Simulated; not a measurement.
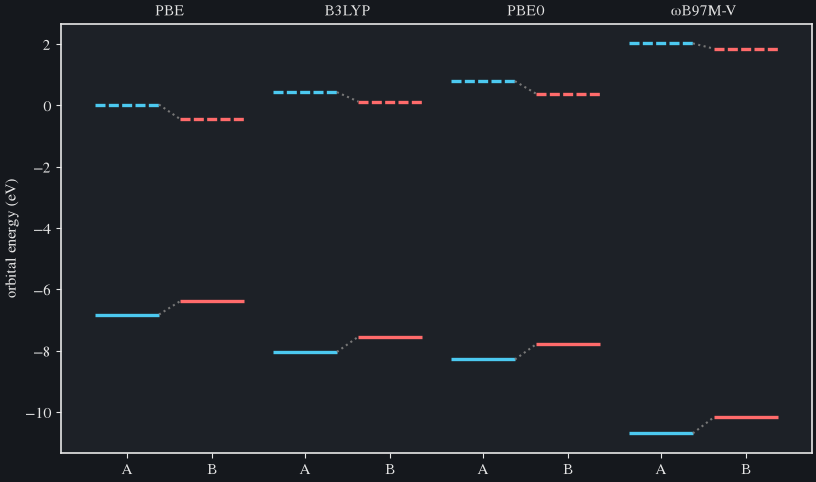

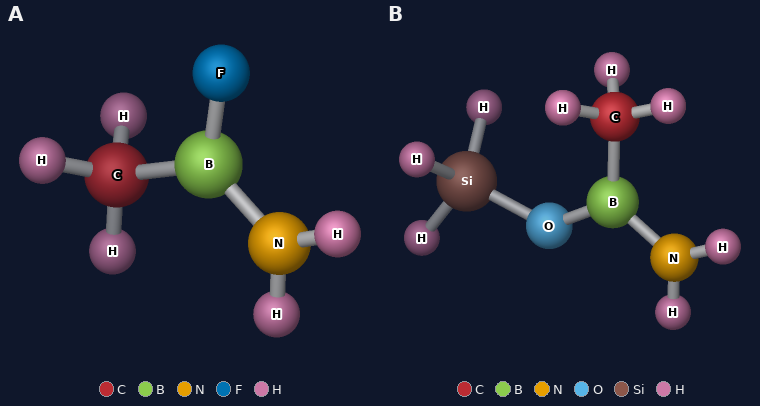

One change: A, CH₅BFN (SMILES CB(N)F), becomes B, CH₈BNOSi (SMILES CB(N)O[SiH3]). F on B is replaced by SiH₃O (bound through O). HOMO (solid) and LUMO (dashed) computed in def2-TZVPP at PBE0-D4/def2-TZVP geometries, both minima by their frequencies, gas phase. Empty levels above zero depend strongly on the basis.

What does the change do to HOMO and LUMO?

PBE: the HOMO rises by 0.44 eV, the LUMO falls by 0.48 eV, and the separation goes from 6.85 to 5.93 eV. B3LYP: the HOMO rises by 0.50 eV, the LUMO falls by 0.31 eV, and the separation goes from 8.47 to 7.67 eV. PBE0: the HOMO rises by 0.50 eV, the LUMO falls by 0.41 eV, and the separation goes from 9.07 to 8.16 eV. ωB97M-V: the HOMO rises by 0.54 eV, the LUMO falls by 0.18 eV, and the separation goes from 12.71 to 12.00 eV.

Do the functionals agree on the effect?

They agree on the direction for both levels; the HOMO shift lies between 0.44 and 0.54 eV and the LUMO shift between −0.48 and −0.18 eV, while the separations themselves differ by up to 6.1 eV between functionals.

Caveats: one conformer of each flexible molecule.
